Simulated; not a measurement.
# ZrN/WSe₂/HfN, plane by plane

A film of WSe₂ between ZrN and HfN, with empty space beyond the electrodes. The atoms were relaxed with PBE with D3(BJ) dispersion.

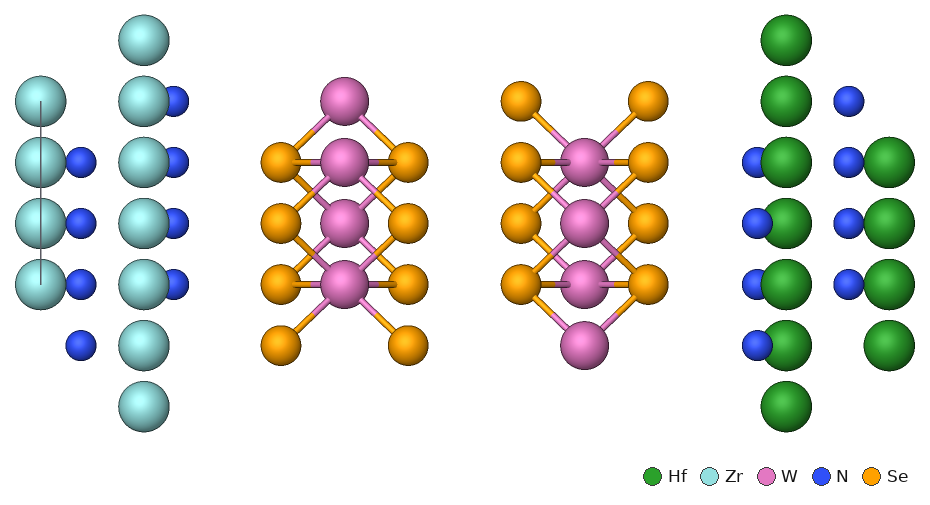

Left to right the picture shows four planes of ZrN, six planes that each hold W or Se, and four planes of HfN. From its first to its last plane the WSe₂ film measures 9.79 Å. Next to it the electrodes' nearest planes stand 2.86 Å away on the left and 2.91 Å on the right. To share one net in the plane, the materials are stretched (+) or compressed (−) along the interface: WSe₂ by −1.4 % and HfN by +1.6 %.

| plane | atoms | distance to the next (Å) |
| --- | --- | --- |
| 1 | 1 Zr | 1.07 |
| 2 | 1 N | 1.68 |
| 3 | 1 Zr | 0.79 |
| 4 | 1 N | 2.86 |
| 5 | 1 Se | 1.70 |
| 6 | 1 W | 1.69 |
| 7 | 1 Se | 3.01 |
| 8 | 1 Se | 1.69 |
| 9 | 1 W | 1.70 |
| 10 | 1 Se | 2.91 |
| 11 | 1 N | 0.77 |
| 12 | 1 Hf | 1.67 |
| 13 | 1 N | 1.08 |
| 14 | 1 Hf |  |

The run (relaxation of atoms, PBE+D3(BJ), HfZrWSe2N2, 14 atoms, k-mesh 8×8×1, cutoff 420 eV) took 1.9 min on 4 threads of Arm Neoverse V1, shared host.
